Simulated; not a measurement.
# Emission and its phonon sideband

A model of a colour centre with displaced harmonic modes; the modes are chosen for illustration and stand for no material. The left panel shows four vibrations and how strongly an electronic transition excites each, the right one the spectrum that follows, at 300 K and 400 K. The transition without any vibration lies at 3.266 eV (dashed).

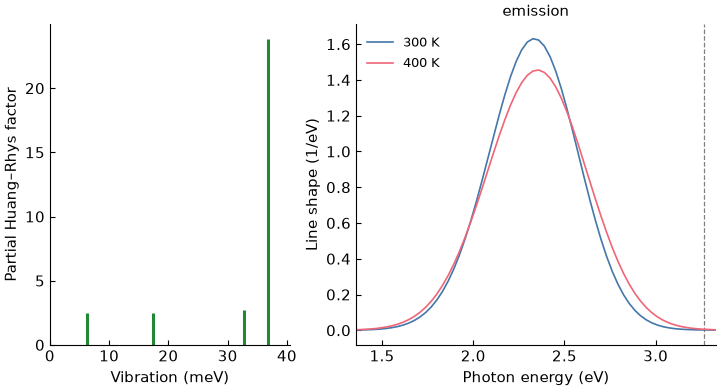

The Huang–Rhys factors add up to 31.46, the mean number of quanta that the transition leaves behind at low temperature. The mode at 36.8 meV carries the largest part of the relaxation energy, which is 1.02 eV in all. At absolute zero the zero-phonon line has a share exp(−31.46) = 2.2 × 10⁻¹⁴ of the line shape, before the factor of the photon energy that emission and absorption add, so the spectrum is all sideband. From 300 K to 400 K the emission's width at half height goes from 558 to 620 meV.

Values given without a source come from calculations.

Measured cost: 0.49 s on 1 thread of Arm Neoverse N1, shared host (sum-sidebands (post-processing)).
